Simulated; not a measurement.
# What relaxation does to 56MgO–44SiO₂ (mol %) glass

A 56MgO–44SiO₂ (mol %) glass at 2.68 g/cm³. 83 atoms were melted at 4000 K with the pair potential of Pedone and co-workers (2006) and cooled to 300 K at 30 K/ps. After that the atoms were relaxed with PBE in the fixed cell. The plots compare the cell that the potential left with the relaxed one, as smoothed shares.

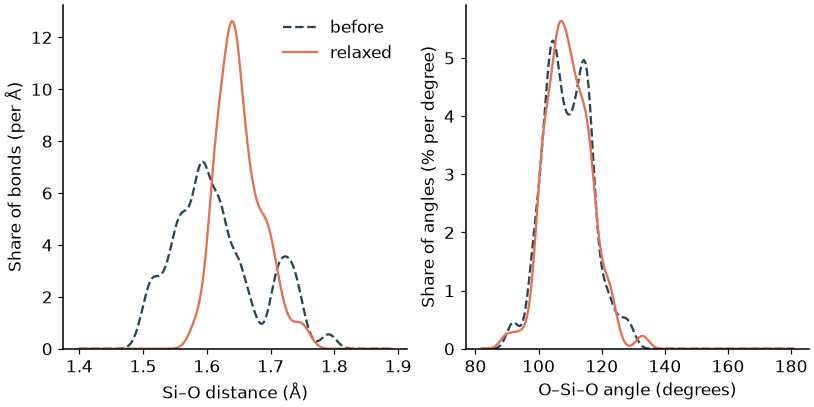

The mean Si–O bond goes from 1.617 to 1.651 Å, and its spread from 0.069 to 0.035 Å. The O–Si–O angles average 109.3° before and 109.3° after, with standard deviations of 7.4° and 7.0°. The relaxation frees 92 meV per atom; the start was a snapshot at 300 K, so about 39 meV of it is heat, and part of the first spread is thermal motion. No Si atom changes its number of O neighbours.

Unless a measurement is named, the values are calculated.

Run times and hardware (PBE, Mg19Si15O49, 83 atoms, k-mesh 1×1×1, cutoff 420 eV), all on 4 threads of Intel Xeon Platinum 8488C (Sapphire Rapids), shared host:

| run | wall time |
| --- | --- |
| SCF | 12 s |
| relaxation of atoms | 38 s |
